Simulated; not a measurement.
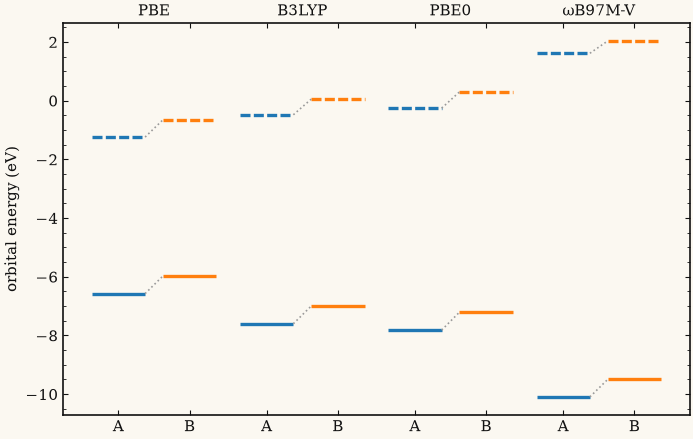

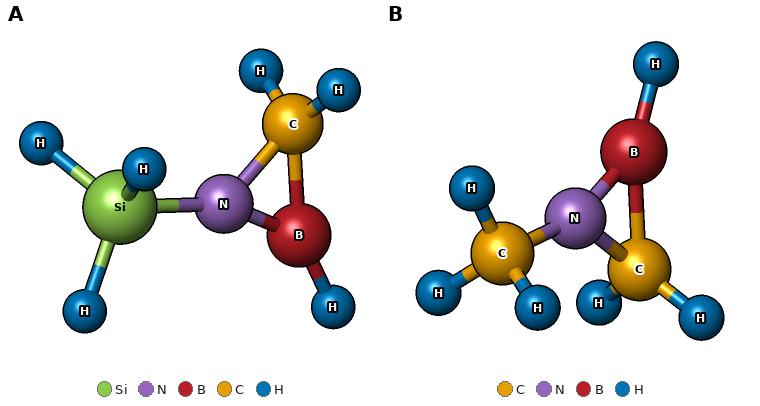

One change: A, CH₆BNSi (SMILES [SiH3]N1BC1), becomes B, C₂H₆BN (SMILES CN1BC1). SiH₃ on N is replaced by CH₃. HOMO (solid) and LUMO (dashed) computed in def2-TZVPP at PBE0-D4/def2-TZVP geometries, both minima by their frequencies, gas phase. Empty levels above zero depend strongly on the basis.

Q: What does the change do to HOMO and LUMO?

A: PBE: the HOMO rises by 0.60 eV, the LUMO rises by 0.59 eV, and the separation goes from 5.33 to 5.32 eV. B3LYP: the HOMO rises by 0.60 eV, the LUMO rises by 0.53 eV, and the separation goes from 7.12 to 7.05 eV. PBE0: the HOMO rises by 0.61 eV, the LUMO rises by 0.55 eV, and the separation goes from 7.56 to 7.50 eV. ωB97M-V: the HOMO rises by 0.60 eV, the LUMO rises by 0.42 eV, and the separation goes from 11.71 to 11.53 eV.

Q: Do the functionals agree on the effect?

A: They agree on the direction for both levels; the HOMO shift lies between 0.60 and 0.61 eV and the LUMO shift between 0.42 and 0.59 eV, while the separations themselves differ by up to 6.4 eV between functionals.
